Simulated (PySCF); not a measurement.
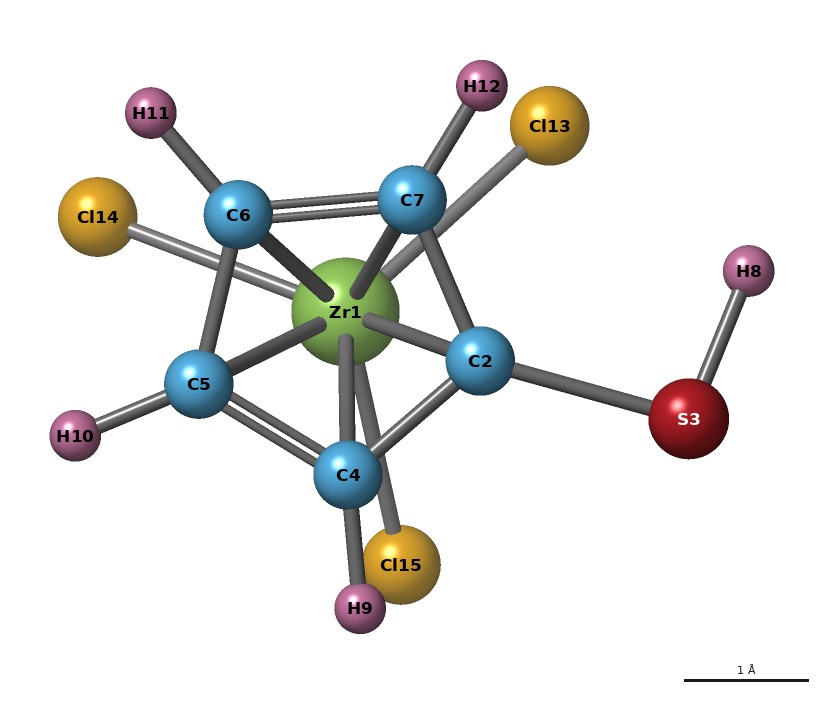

Orthographic view with a scale bar. Charge 0, singlet. Computed geometry: PBE0-D3(BJ)/def2-SVP optimisation. No frequency run is at hand to confirm it as a minimum.

Write Cartesian coordinates in Å in the frame of the picture: x to the right, y up, z towards the viewer, origin at the mean of the atomic positions.

```xyz
15
C5H5Cl3SZr
Zr  -0.21   0.06  -1.39
C    0.88  -0.34   0.82
S    2.57  -0.81   0.85
C   -0.19  -1.26   0.72
C   -1.40  -0.53   0.72
C   -1.08   0.85   0.81
C    0.33   0.97   0.88
H    3.06   0.39   0.47
H   -0.09  -2.35   0.64
H   -2.41  -0.95   0.64
H   -1.79   1.67   0.81
H    0.89   1.89   0.95
Cl   1.44   1.57  -2.14
Cl  -2.22   0.83  -2.35
Cl   0.24  -1.99  -2.45
```

The PBE0-D3(BJ)/def2-SVP geometry optimisation behind this (15 atoms in its input) needed 9 min (wall time) on one thread of Arm Neoverse V1, with a peak memory of 1.1 GiB. The host was shared with other jobs, which can slow a run.
